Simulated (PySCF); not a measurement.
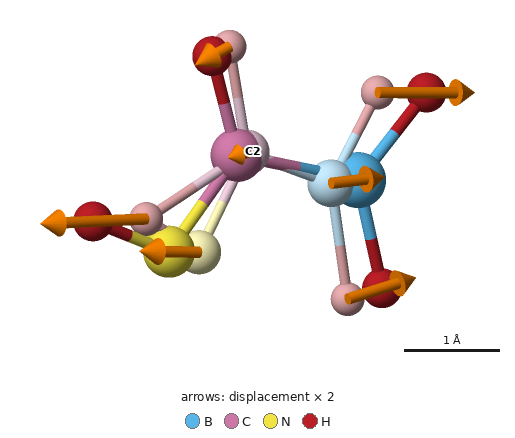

A relaxation of CH4BN. The starting structure is drawn faded, the final one solid; orange arrows show the displacements, 2 times their true length. The two geometries are superimposed by the best rigid fit.

A ball-and-stick model, seen at a tilt.

It is one of the separated reactants of a reaction.

The calculation used RKS PBE-D4/def2-SVP, density fitting (PySCF). 

> Which element moves most?

Hydrogen: up to 0.68 Å, against 0.38 Å for nitrogen.

> What did the optimiser do to the structure, and how much energy did it gain?

The atom that moves furthest after the best rigid fit is an H atom (0.68 Å). Largest moves by element: H 0.68 Å, N 0.38 Å, B 0.34 Å, C 0.12 Å. Among the contacts that change: B–N 1.780 → 2.469 Å, C–H 1.416 → 1.921 Å, B–C 1.142 → 1.574 Å, H–N 0.782 → 1.041 Å. Among the angles between lasting bonds that change: C–N–H 89.8° → 110.1°, C–B–H 101.7° → 120.7°, B–C–N 100.0° → 118.4°. Over 16 geometry steps the energy falls by 11.253 eV. The run took 46 s on 2 threads of AMD EPYC 9B14 (shared host).
